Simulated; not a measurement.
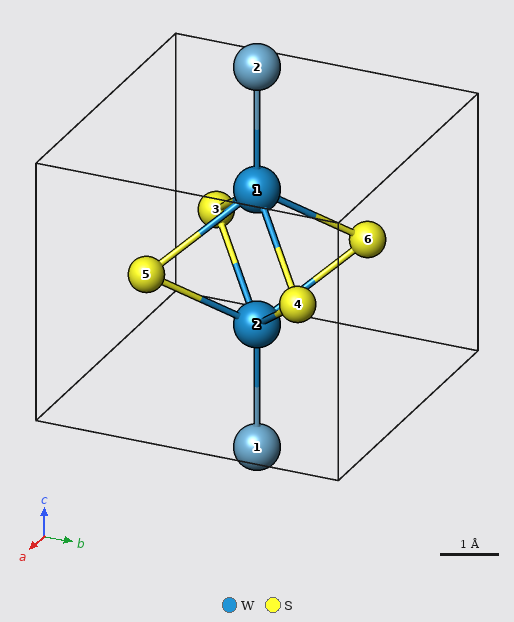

Fig. 1: The structure (ball-and-stick view of the cell of the calculation, seen at an oblique angle; neighbours outside the cell are drawn fainter; atoms are numbered from 1 in the order of the input).

**Single-point calculation of WS2**

System: WS2 (P4/mmm, 6 atoms in the cell).
Method: DFT, PBE, plane waves, PAW, spin-polarised.

The structure was made by a generator, so it may or may not be a known phase. Figures and captions count atoms from 1; the log counts them from 0 in places.

Input
```yaml
crystal:
  lattice:
    - [5.7937809433, 0.0, 0.0]
    - [0.0, 5.7937809433, 0.0]
    - [0.0, 0.0, 4.9588531521]
  atoms:
    - { symbol: W, position: [0.5, 0.5, 0.7619345321], spin: 0.16 }
    - { symbol: W, position: [0.5, 0.5, 0.2380654679], spin: 0.16 }
    - { symbol: S, position: [0.2498506839, 0.2498506839, 0.5] }
    - { symbol: S, position: [0.7501493161, 0.7501493161, 0.5] }
    - { symbol: S, position: [0.7501493161, 0.2498506839, 0.5] }
    - { symbol: S, position: [0.2498506839, 0.7501493161, 0.5] }
basis:
  ecutwfc: 420
kpoints:
  mp_grid: { grid: [8, 8, 8] }
hamiltonian:
  xc: pbe
scf:
  occupations: { method: gaussian, width: 0.1 }
  algorithm: direct_min
output:
  forces: true
  eigenvalues: true
  stress: true
magnetization:
  spin_polarized: true
```

Run as:
```bash
dft run input.yaml --threads 1 --pin off --max-ram 2560MiB --backend cpu --events-out ev --progress --plain --runs-dir out
```

Output
```
Engine: dft, x86_64-unknown-linux-gnu
Pseudopotentials: kind: paw
Pseudopotential: W, paw, valence charge 14, recommended cutoff 420 eV (normal), W.paw
Pseudopotential: S, paw, valence charge 6, recommended cutoff 420 eV (normal), S.paw
Functional definition: PBE
  parameter kappa = 0.804
  parameter beta = 0.06672455060314922
  exchange = pbe_x(kappa = kappa, mu = beta*pi^2/3)
  correlation = pbe_c(beta = beta)
Crystal: 6 atoms, lattice volume = 166.458 Å³
Basis set: ecut = 420 eV, 3245 PW (Γ), exchange–correlation on 80×80×72 points (8 copies of the dense FFT grid, shifted against one another)
Bands: 33, of which v1, the nominal top of the filled ones, is band 26 counted from 1 (25 counted from 0)
Symmetry: 16 space group operations
Space group: P4/mmm (ITA 123), of the structure as read, at distance tolerance 5.5e-5 Å
Magnetic group: BNS 123.339 (UNI 999), of the structure as read, at distance tolerance 5.5e-5 Å
k-points: 75 of 512
Non-local potential: W, projectors of the file, l = 0: 3, l = 1: 2, l = 2: 2, l = 3: 1
Non-local potential: S, projectors of the file, l = 0: 2, l = 1: 2, l = 2: 2
PAW form: soft (Blöchl's): semilocal exchange-correlation on the pseudo side does not see the compensation charge
PAW one-centre angular grid: W, 590 points (default); XC on 64 Gauss nodes
PAW one-centre angular grid: S, 110 points (default); XC on 64 Gauss nodes
Initial density: superposition of atomic densities (chi_scale 0.1, normalization cell)
Starting moments: Σ|m| = 0.32 μB on 2 of 6 sites
Initial wavefunctions: pseudopotential atomic-orbital guess
Functional: x = pbe(κ = 0.804, μ = 0.2195149727645171), c = pbe(β = 0.06672455060314922)
iter 1 solved again at ethr=5.76e-3 eV; its pass at ethr=1.00e-1 eV (dr2=2.99e0 eV) is discarded
SCF iter   1: F=—  HF=-24374.379887 eV  |F-HF|=—  |Δ(HF+E_count)|=         —  Δρ=1.92e-2 (↑1.92e-2 ↓1.90e-2)  dr2=2.95e0  dr2_m=5.87e-3  M=0.071 μB ∫|m|=0.089 μB  β_m=0.30  ethr=5.76e-3  ⟨swp⟩=2.9  Hψ=24273  notcnv=0
Mixer restart at iter 1: flushing history
preconditioner: auto → none  [metal: Δε(μ)=0.011 eV  Ē_g=7.393 eV  σ=0.100 eV  W_gap=0.06  n_scr=30 (ndim 8)  ℏωp=17.3 eV  f_vac=0.156  D(μ)=4.87/eV (n_scr^D=30)  sad-step TF]
SCF iter   2: F=—  HF=-24374.270722 eV  |F-HF|=—  |Δ(HF+E_count)|=   1.09e-1  Δρ=1.40e-2 (↑1.38e-2 ↓1.40e-2)  dr2=1.72e0  dr2_m=3.20e-3  M=0.061 μB ∫|m|=0.078 μB  β_m=0.62  ethr=5.68e-3  ⟨swp⟩=2.0  Hψ=9900  notcnv=0
SCF iter   3: F=—  HF=-24374.739561 eV  |F-HF|=—  |Δ(HF+E_count)|=   4.69e-1  Δρ=1.45e-2 (↑1.45e-2 ↓1.41e-2)  dr2=5.50e0  dr2_m=1.18e-4  M=0.043 μB ∫|m|=0.052 μB  ethr=3.32e-3  ⟨swp⟩=4.7  Hψ=15028  notcnv=0  defer=64
Mixer restart at iter 3: flushing history
SCF iter   4: F=—  HF=-24374.587061 eV  |F-HF|=—  |Δ(HF+E_count)|=   1.52e-1  Δρ=8.70e-3 (↑8.62e-3 ↓8.70e-3)  dr2=1.79e0  dr2_m=1.11e-5  M=0.013 μB ∫|m|=0.020 μB  ethr=3.32e-3  ⟨swp⟩=4.9  Hψ=14926  notcnv=0  defer=33
iter 5 solved again at ethr=1.57e-4 eV; its pass at ethr=3.32e-3 eV (dr2=8.15e-2 eV) is discarded
SCF iter   5: F=—  HF=-24374.311583 eV  |F-HF|=—  |Δ(HF+E_count)|=   2.75e-1  Δρ=2.24e-3 (↑2.18e-3 ↓2.24e-3)  dr2=8.84e-2  dr2_m=2.66e-6  M=0.013 μB ∫|m|=0.017 μB  ethr=1.57e-4  ⟨swp⟩=2.7  Hψ=20470  notcnv=0  defer=15
Mixer restart at iter 5: flushing history
SCF iter   6: F=—  HF=-24374.300816 eV  |F-HF|=—  |Δ(HF+E_count)|=   1.08e-2  Δρ=9.60e-5 (↑9.60e-5 ↓7.91e-5)  dr2=7.59e-5  dr2_m=2.16e-6  M=0.008 μB ∫|m|=0.011 μB  ethr=1.57e-4  ⟨swp⟩=2.1  Hψ=9084  notcnv=0  defer=5
Mixer restart at iter 6: flushing history
SCF iter   7: F=—  HF=-24374.300810 eV  |F-HF|=—  |Δ(HF+E_count)|=   6.22e-6  Δρ=4.06e-5 (↑3.05e-5 ↓4.06e-5)  dr2=1.67e-5  dr2_m=3.80e-7  M=0.006 μB ∫|m|=0.007 μB  ethr=1.46e-7  ⟨swp⟩=4.2  Hψ=12382  notcnv=0  defer=3
SCF iter   8: F=—  HF=-24374.300807 eV  |F-HF|=—  |Δ(HF+E_count)|=   2.90e-6  Δρ=1.73e-5 (↑1.73e-5 ↓1.31e-5)  dr2=1.54e-6  dr2_m=1.92e-7  M=0.004 μB ∫|m|=0.005 μB  ethr=3.21e-8  ⟨swp⟩=3.1  Hψ=11013  notcnv=0
Mixer restart at iter 8: flushing history
SCF iter   9: F=—  HF=-24374.300808 eV  |F-HF|=—  |Δ(HF+E_count)|=   5.71e-7  Δρ=7.05e-6 (↑7.05e-6 ↓5.89e-6)  dr2=8.84e-8  dr2_m=5.42e-8  M=0.001 μB ∫|m|=0.002 μB  β_m=0.65  ethr=2.97e-9  ⟨swp⟩=3.4  Hψ=11357  notcnv=0
SCF iter  10: F=—  HF=-24374.300808 eV  |F-HF|=—  |Δ(HF+E_count)|=   2.84e-8  Δρ=5.74e-6 (↑5.74e-6 ↓3.00e-6)  dr2=2.00e-7  dr2_m=1.95e-8  M=0.001 μB ∫|m|=0.002 μB  ethr=1.70e-10  ⟨swp⟩=3.8  Hψ=12915  notcnv=0
Mixer restart at iter 10: flushing history
SCF iter  11: F=—  HF=-24374.300808 eV  |F-HF|=—  |Δ(HF+E_count)|=   8.27e-8  Δρ=1.85e-6 (↑1.54e-6 ↓1.85e-6)  dr2=3.48e-8  dr2_m=1.76e-9  M=0.000 μB ∫|m|=0.001 μB  ethr=1.70e-10  ⟨swp⟩=4.0  Hψ=12960  notcnv=0
SCF iter  12: F=—  HF=-24374.300808 eV  |F-HF|=—  |Δ(HF+E_count)|=   1.88e-9  Δρ=8.97e-7 (↑8.97e-7 ↓7.27e-7)  dr2=8.34e-10  dr2_m=8.76e-10  M=0.000 μB ∫|m|=0.000 μB  ethr=6.70e-11  ⟨swp⟩=3.0  Hψ=10270  notcnv=0
SCF iter  13: F=-24374.300808 eV  HF=-24374.300808 eV  |F-HF|=2.55e-11  |Δ(HF+E_count)|=   5.10e-9  Δρ=7.93e-8 (↑7.72e-8 ↓7.93e-8)  dr2=2.84e-11  dr2_m=5.02e-12  M=0.000 μB ∫|m|=0.000 μB  ethr=1.60e-12  ⟨swp⟩=3.6  Hψ=12042  notcnv=0
SCF iter  14: F=-24374.300808 eV  HF=-24374.300808 eV  |F-HF|=2.18e-11  |Δ(HF+E_count)|=    0.00e0  Δρ=8.01e-8 (↑7.84e-8 ↓8.01e-8)  dr2=2.95e-11  dr2_m=5.21e-12  M=0.000 μB ∫|m|=0.000 μB  ethr=1.44e-12 (applied; sched 1.00e-12)  ⟨swp⟩=3.7  Hψ=12703  notcnv=0
SCF 1 converged in 14 iterations: F = -24374.300808 eV  dr2 = 2.95e-11
  greatest PAW one-centre occupation: 0.999 electrons in one spin orbital (limit 2), on the W atom at site 1 (counted from 0), in its partial waves of l = 0
```

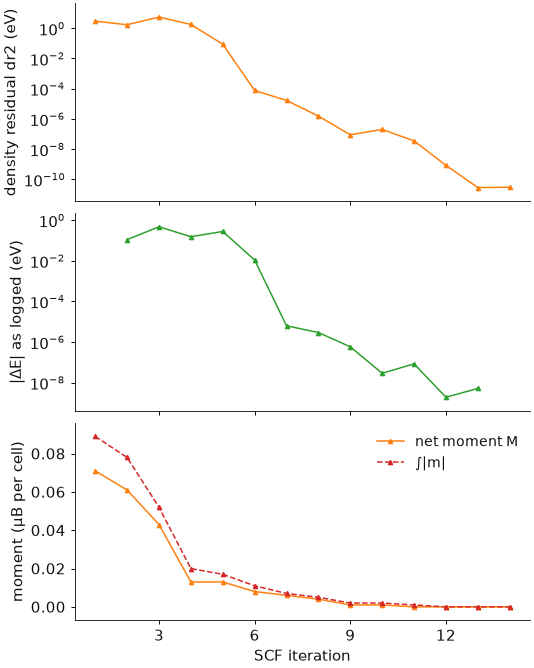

Fig. 2: Convergence of the self-consistent field: density residual dr2, size of the energy change and magnetic moment against the SCF iteration. The residual falls unevenly and jumps up by a factor of two or more 2 times on the way down. The net moment stays at 0.0 μB per cell, and ∫|m| falls to zero.

```
the search or the solves at the SCF's close seem to have found levels that the self-consistency loop had missed (the run counts 2). By its estimate they hold under 1e-12 electrons; where the run keeps them, the occupations were computed again with them
WARN: the starting moments were not kept: the SCF closed with an absolute magnetisation of 2.1e-5 μB, where they sum to 0.32 μB in size (2 sites). That is at most 0.1 of that sum. Measured as dr2_m measures the in/out step, that magnetisation stands 4.0e-11 eV from none, at or under the dr2_threshold of 1.0e-7 eV: it is no larger than a step whose dr2_m would equal this threshold. The system may hold no moment; this SCF shows only that its start led to no more than that. To try another start: raise the starting moments (crystal.atoms[].spin, magnetization.per_species, magnetization.initial_magnetization, or on a non-collinear deck that types none of these the spinor_matrix: blocks that start its atoms; where the total moment is fixed, keep their sum and leave initial_magnetization as it is; typed ones take the place of any that the run laid by itself, positive ones on a crystal's lanthanoids without a Hubbard term where scf.initial_density.shell_occupations: [] is typed) or, if the notice of its spin-set hold's release reads "site moments contracting" or "site moments show no strong build", lengthen the hold (scf.mixing.spin_hold: { on: { confirm: 4 } }). Each may lead to a state that holds a moment. A second SCF, from the converged charge density, with the starting moments and any scf.initial_density.shell_occupations laid on it anew, would have followed, and was not run: the deck does not ask for one (magnetization.retry_lost_moments is false, the default). To let it run, set magnetization.retry_lost_moments: true and run the deck again, where that key's refused combinations let it; where memory then withholds it, that run's warning says so.
SCF converged after 14 iterations
Magnetization: 0.0000 μB (26.0000 up, 26.0000 down)
Absolute magnetization: 0.0000 μB (∫|ρ↑−ρ↓|, with the PAW one-centre terms)
Spin contamination: 0.0000 ħ² per cell (⟨S²⟩ above its minimum at these occupations)
Per-site moments (μB) at R_I (Å): [(4.739103738663803e-6, 0.973938649119213), (4.739103738715312e-6, 0.973938649119213), (-5.594610012969011e-7, 1.0009505094263624), (-5.594610013304452e-7, 1.0009505094263627), (-5.594610013124142e-7, 1.0009505094263624), (-5.594610013184801e-7, 1.0009505094263624)]
Free energy (F): -24374.300808 eV
Harris-Foulkes:  -24374.300808 eV  (|F-HF|=2.18e-11)
Internal energy: -24374.273068 eV  (E = F + TS)
E sigma→0 (E₀):  -24374.286938 eV
Entropy (-TS):   -0.027740 eV (-4.623 meV/atom)
Fermi energy:    5.491454 eV
--- Per-component energies (eV) ---
  E_band       = -653.921362
  E_kinetic    = 1323.144851
  E_local      = -4821.142510  (includes V_loc(G=0)·N_el)
  E_nonlocal   = 121.207498
  E_hartree    = 1906.574352
  E_xc         = -915.646414
  E_vxc        = -818.345728  (∫ρ·V_xc dr)
  E_paw        = -19527.614178  (= ΣΔE_a)
  E_vpaw       = -271.934303  (= ΣTr[D̂ρ^β])
  E_aug_tail   = -0.000118  (compensation charges beyond the density's cutoff)
  E_ewald      = -2460.796548
  E_smearing   = -0.027740  (= −TS)
  E_closure    = 0.000000  (closes the sum)
  Σ components = -24374.300808   (vs F -24374.300808, Δ=0.00e0)
--- Forces (eV/Å), atoms counted from 1 ---
  atom   1  W      0.00000000     0.00000000     0.00193846
  atom   2  W      0.00000000     0.00000000    -0.00193846
  atom   3  S      0.00105448     0.00105448     0.00000000
  atom   4  S     -0.00105448    -0.00105448     0.00000000
  atom   5  S     -0.00105448     0.00105448     0.00000000
  atom   6  S      0.00105448    -0.00105448     0.00000000
  max |Σ_I F_I| component: 3.47e-17 eV/Å
--- Stress (GPa, compression-positive) ---
        0.001514       0.000000       0.000000
        0.000000       0.001514       0.000000
        0.000000       0.000000      -0.021360
  P = ⅓ Tr σ = -0.0061 GPa (-0.061 kbar)
--- Band table (eV; the first three rows and the last of 150) ---
  k-point 0 ↑: bands = ["-68.3901", "-68.1687", "-33.6773", "-32.7998", "-32.7998", "-32.5076", "-32.5076", "-31.4396", "-8.8195", "-7.2266", "-7.2266", "-5.9208", "-1.3386", "-0.2005", "0.1641", "0.1641", "0.9755", "2.3566", "2.4190", "3.1007", "3.1007", "4.0229", "4.1451", "4.1451", "5.7440", "5.9420", "5.9782", "6.7526", "6.7526", "7.2967", "9.1817", "9.2008", "9.2887"]
  k-point 1 ↑: bands = ["-68.3838", "-68.1752", "-33.6097", "-32.7899", "-32.7899", "-32.5181", "-32.5181", "-31.5250", "-8.8009", "-7.2203", "-7.2203", "-5.9160", "-1.2208", "-0.1839", "0.2184", "0.2184", "0.8501", "2.3443", "2.5182", "3.0625", "3.0625", "4.0730", "4.1680", "4.1680", "5.5860", "5.9554", "6.2819", "6.5638", "6.5638", "7.2978", "9.0074", "9.1656", "9.3262"]
  k-point 2 ↑: bands = ["-68.3665", "-68.1929", "-33.4191", "-32.7622", "-32.7622", "-32.5472", "-32.5472", "-31.7583", "-8.7568", "-7.2053", "-7.2053", "-5.9044", "-0.9376", "-0.1425", "0.3575", "0.3575", "0.5782", "2.1819", "2.9720", "2.9720", "3.0317", "4.1778", "4.2380", "4.2380", "5.2258", "6.1067", "6.1067", "6.3663", "6.5203", "7.3002", "8.5820", "9.0861", "9.4115"]
  k-point 74 ↓: bands = ["-68.3330", "-68.2271", "-32.9844", "-32.6980", "-32.6980", "-32.6136", "-32.6136", "-32.2528", "-7.7951", "-7.3969", "-7.3969", "-7.1548", "0.8852", "1.4168", "1.4168", "1.4470", "1.5639", "1.8006", "2.1886", "2.6119", "2.6119", "3.5315", "3.5315", "3.8472", "4.3091", "4.3091", "5.0871", "5.1814", "5.8946", "7.5031", "8.2915", "9.0547", "9.2211"]
```

Summary

```tsv
quantity	value
outcome	converged
space group (tolerance 0.01 Å)	P4/mmm (123)
electrons treated	52
free energy	−24374.3008 eV
Fermi energy	5.491 eV
gap on the k-point mesh	none (metallic)
net moment of the cell	0.00 μB
integrated absolute moment	0.00 μB
pressure	−0.01 GPa
largest force (length of the vector)	0.002 eV/Å
hardware	1 thread of Intel Xeon @ 2.50GHz (Skylake/Cascade Lake), 32 GiB of memory available, shared host
wall time	4.6 min
peak memory	1.7 GiB
```

Remarks

Settings chosen away from the usual ones: scf.algorithm set to direct_min. The program warns: some starting moments were not kept. Spin–orbit coupling is left out, which matters for W.
